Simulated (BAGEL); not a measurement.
# One shape, several levels: doublet C2H3Ga+

Wanted: a comparison of 3 runs (UHF/3-21G, UHF/6-31G*, UHF/def2-SVPD) of doublet C2H3Ga+. 

The calculation is run with BAGEL 1.2.2.

8 further runs of the same task are left out: 6 that didn't finish, 2 set aside as unsound or not needed.

**1. The system as given**

C2H3Ga+: 6 atoms, total charge +1, spin state doublet. SMILES of the parent species: `C#[C][GaH2]`. The shape comes from GFN2-xTB, which is rough for such elements, and wasn't checked as a minimum. That shape belongs to the parent species and isn't relaxed for this state.

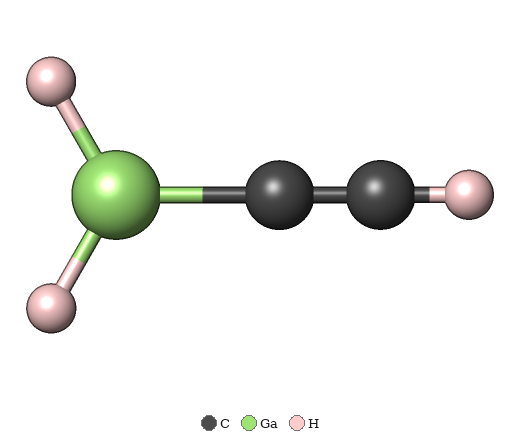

The structure, seen from a chosen angle (carbon dark grey, gallium green, hydrogen pink).

**2. The energy at UHF/3-21G (density fitting with qzvpp-jkfit) (run 1)**

The input, hf.json:

```json
{ "bagel": [

{
  "title": "molecule",
  "basis": "3-21g",
  "df_basis": "qzvpp-jkfit",
  "angstrom": "true",
  "geometry": [
    { "atom": "C", "xyz": [      -1.256370,      -1.357360,      -0.255330 ] },
    { "atom": "C", "xyz": [      -0.442500,      -0.477160,      -0.092210 ] },
    { "atom": "Ga", "xyz": [       0.873340,       0.943230,       0.177850 ] },
    { "atom": "H", "xyz": [      -1.966750,      -2.125550,      -0.397950 ] },
    { "atom": "H", "xyz": [       1.802130,       1.373390,      -1.003130 ] },
    { "atom": "H", "xyz": [       0.990170,       1.643440,       1.570790 ] }
  ]
},

{ "title": "uhf", "charge": 1, "nopen": 1 },

{ "title": "print", "file": "orbitals.molden", "orbitals": "true" }

]}
```

Started as:

```bash
$ BAGEL_NUM_THREADS=1 BAGEL hf.json > hf.out
```

What it wrote:

```text
* using 1 threads per process

  ===============================================================
  ===============================================================

  *** Geometry ***

  { "atom" : "C", "xyz" : [     -2.374195,     -2.565039,     -0.482504 ] },
  { "atom" : "C", "xyz" : [     -0.836204,     -0.901702,     -0.174252 ] },
  { "atom" : "Ga", "xyz" : [      1.650373,      1.782446,      0.336088 ] },
  { "atom" : "H", "xyz" : [     -3.716619,     -4.016707,     -0.752017 ] },
  { "atom" : "H", "xyz" : [      3.405532,      2.595331,     -1.895641 ] },
  { "atom" : "H", "xyz" : [      1.871150,      3.105652,      2.968363 ] },

  Number of auxiliary basis functions:      470

  Since a DF basis is specified, we compute 2- and 3-index integrals:
    o Being stored without compression. Storage requirement is 0.008 GB

  Number of basis functions:       46
  Number of electrons      :       46

    * METHOD: MOLECULE                             0.16

  *** Open-shell HF ***

  === Nuclear Repulsion ===
   130.4824685351

      * DIIS with orbital gradients will be used.

  === UHF iteration (3-21g) ===
      0      -1990.36745161          0.03062146           0.07
      1      -1990.44225706          0.01578051           0.07
      2      -1990.45809567          0.00697391           0.07
[... 25 lines of this table left out ...]
     28      -1990.48586461          0.00000001           0.07
    * SCF iteration converged.

    * S^2 (UHF) is 0.7589

    * Permanent dipole moment:
           (    1.720168,     1.859764,     0.347500) a.u.

    * METHOD: UHF                                  2.05

    * METHOD: PRINT                                0.00

  ===============================================================
```

Wall time 2.4 s (1 thread of Arm Neoverse V2, shared host); peak memory 0.082 GiB.

**3. A single-point energy at UHF/6-31G(d) (density fitting with qzvpp-jkfit, spherical functions) (run 2)**

The input, calc.json:

```json
{ "bagel": [

{
  "title": "molecule",
  "basis": "6-31gs.json",
  "df_basis": "qzvpp-jkfit",
  "angstrom": "true",
  "geometry": [
    { "atom": "C", "xyz": [   -1.256370,   -1.357360,   -0.255330 ] },
    { "atom": "C", "xyz": [   -0.442500,   -0.477160,   -0.092210 ] },
    { "atom": "Ga", "xyz": [    0.873340,    0.943230,    0.177850 ] },
    { "atom": "H", "xyz": [   -1.966750,   -2.125550,   -0.397950 ] },
    { "atom": "H", "xyz": [    1.802130,    1.373390,   -1.003130 ] },
    { "atom": "H", "xyz": [    0.990170,    1.643440,    1.570790 ] }
  ]
},
{
  "title": "uhf",
  "charge": 1,
  "nopen": 1
},
{
  "title": "print",
  "file": "orbitals.molden",
  "orbitals": "true"
}

]}
```

The basis set 6-31G* is read from a file made from the Basis Set Exchange's data (not shown).

Started as:

```bash
$ BAGEL_NUM_THREADS=1 BAGEL calc.json > calc.out
```

What it wrote:

```text
* using 1 threads per process

  ===============================================================
  ===============================================================

  *** Geometry ***

  { "atom" : "C", "xyz" : [     -2.374195,     -2.565039,     -0.482504 ] },
  { "atom" : "C", "xyz" : [     -0.836204,     -0.901702,     -0.174252 ] },
  { "atom" : "Ga", "xyz" : [      1.650373,      1.782446,      0.336088 ] },
  { "atom" : "H", "xyz" : [     -3.716619,     -4.016707,     -0.752017 ] },
  { "atom" : "H", "xyz" : [      3.405532,      2.595331,     -1.895641 ] },
  { "atom" : "H", "xyz" : [      1.871150,      3.105652,      2.968363 ] },

  Number of auxiliary basis functions:      470

  Since a DF basis is specified, we compute 2- and 3-index integrals:
    o Being stored without compression. Storage requirement is 0.016 GB

  Number of basis functions:       66
  Number of electrons      :       46

    * METHOD: MOLECULE                             0.20

  *** Open-shell HF ***

  === Nuclear Repulsion ===
   130.4824685351

      * DIIS with orbital gradients will be used.

  === UHF iteration (6-31gs.json) ===
      0      -1999.83220106          0.03614363           0.10
      1      -1999.93465246          0.02853119           0.10
      2      -1999.97411140          0.01816401           0.10
[... 25 lines of this table left out ...]
     28      -2000.03609125          0.00000001           0.10
    * SCF iteration converged.

    * S^2 (UHF) is 0.7576

    * Permanent dipole moment:
           (    1.720794,     1.860059,     0.348062) a.u.

    * METHOD: UHF                                  3.14

    * METHOD: PRINT                                0.01

  ===============================================================
```

Wall time 3.6 s (1 thread of Arm Neoverse V2, shared host); peak memory 0.097 GiB.

**4. The energy at UHF/def2-SVPD (density fitting with qzvpp-jkfit) (run 3)**

The input, input.json:

```json
{ "bagel": [

{
  "title": "molecule",
  "basis": "def2-svpd.json",
  "df_basis": "qzvpp-jkfit",
  "angstrom": "true",
  "geometry": [
    { "atom": "C", "xyz": [      -1.256370,      -1.357360,      -0.255330 ] },
    { "atom": "C", "xyz": [      -0.442500,      -0.477160,      -0.092210 ] },
    { "atom": "Ga", "xyz": [       0.873340,       0.943230,       0.177850 ] },
    { "atom": "H", "xyz": [      -1.966750,      -2.125550,      -0.397950 ] },
    { "atom": "H", "xyz": [       1.802130,       1.373390,      -1.003130 ] },
    { "atom": "H", "xyz": [       0.990170,       1.643440,       1.570790 ] }
  ]
},

{ "title": "uhf", "charge": 1, "nopen": 1 },

{ "title": "print", "file": "orbitals.molden", "orbitals": "true" }

]}
```

The basis set def2-SVPD is read from a file made from the Basis Set Exchange's data (not shown).

Started as:

```bash
$ BAGEL_NUM_THREADS=1 BAGEL input.json > input.out
```

What it wrote:

```text
* using 1 threads per process

  ===============================================================
  ===============================================================

  *** Geometry ***

  { "atom" : "C", "xyz" : [     -2.374195,     -2.565039,     -0.482504 ] },
  { "atom" : "C", "xyz" : [     -0.836204,     -0.901702,     -0.174252 ] },
  { "atom" : "Ga", "xyz" : [      1.650373,      1.782446,      0.336088 ] },
  { "atom" : "H", "xyz" : [     -3.716619,     -4.016707,     -0.752017 ] },
  { "atom" : "H", "xyz" : [      3.405532,      2.595331,     -1.895641 ] },
  { "atom" : "H", "xyz" : [      1.871150,      3.105652,      2.968363 ] },

  Number of auxiliary basis functions:      470

  Since a DF basis is specified, we compute 2- and 3-index integrals:
    o Being stored without compression. Storage requirement is 0.039 GB

  Number of basis functions:      102
  Number of electrons      :       46

    * METHOD: MOLECULE                             0.23

  *** Open-shell HF ***

  === Nuclear Repulsion ===
   130.4824685351

      * DIIS with orbital gradients will be used.

  === UHF iteration (def2-svpd.json) ===
      0      -1999.80032508          0.02878567           0.18
      1      -1999.90490615          0.02463315           0.18
      2      -1999.94820400          0.01490677           0.18
[... 28 lines of this table left out ...]
     31      -2000.01454474          0.00000001           0.17
    * SCF iteration converged.

    * S^2 (UHF) is 0.7582

    * Permanent dipole moment:
           (    1.722275,     1.861594,     0.348380) a.u.

    * METHOD: UHF                                  5.87

    * METHOD: PRINT                                0.02

  ===============================================================
```

Run time: 6.3 s. Hardware: 1 thread of Arm Neoverse V2, shared host; peak memory 0.14 GiB.

**5. All runs side by side**

```csv
run,level,energy (Eh),⟨S²⟩,wall time
1,UHF/3-21G (density fitting with qzvpp-jkfit),-1990.485865,0.759,2.4 s
2,"UHF/6-31G* (density fitting with qzvpp-jkfit, spherical functions)",-2000.036091,0.758,3.6 s
3,UHF/def2-SVPD (density fitting with qzvpp-jkfit),-2000.014545,0.758,6.3 s
```

**6. Results**

| quantity | value |
| --- | --- |
| run 3: total energy | -2000.01454 Eh |
| run 3: ⟨S²⟩ | 0.758 |

What this shows: Over the runs the total energy spans 259.875 eV. All runs together took 12 s, the longest 6.3 s.
